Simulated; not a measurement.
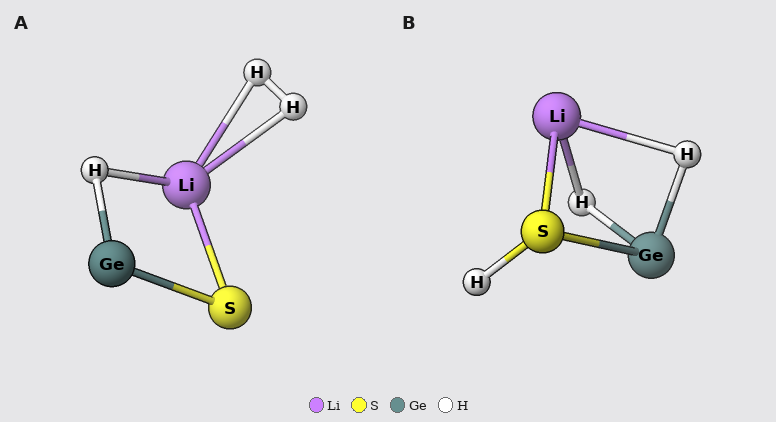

2 stationary structures of one formula. Geometries: PBE0-D4/def2-TZVP. Electronic energies: RHF-CCSD(T) (frozen core)/def2-TZVPP, without zero-point energy. No frequency run is at hand to confirm each as a minimum.

Which structure is the most stable?

B is lowest (C1); A lies 4.9 kcal/mol above it (C1).

Give E(B) − E(A) in kcal/mol at these levels too: ωB97M-V/def2-TZVPP; RHF-CCSD(T) (frozen core)/def2-TZVPP; PBE0-D4/def2-TZVP; PBE0-D4/def2-TZVPP; PBE-D4/def2-TZVPP; B3LYP-D4/def2-TZVPP; r2SCAN-D4/def2-TZVPP.

| level | E(B) − E(A) (kcal/mol) |
| --- | --- |
| ωB97M-V/def2-TZVPP | −6.6 |
| RHF-CCSD(T) (frozen core)/def2-TZVPP | −4.9 |
| PBE0-D4/def2-TZVP | −7.4 |
| PBE0-D4/def2-TZVPP | −7.5 |
| PBE-D4/def2-TZVPP | −5.5 |
| B3LYP-D4/def2-TZVPP | −4.3 |
| r2SCAN-D4/def2-TZVPP | −6.5 |

Timing: 14 timed runs behind this (inputs of 6 atoms) needed 1.7 to 31 s of wall time each (median 3.5 s), on 2 threads of Arm Neoverse V1. The hosts were shared with other jobs. The program was a development build.
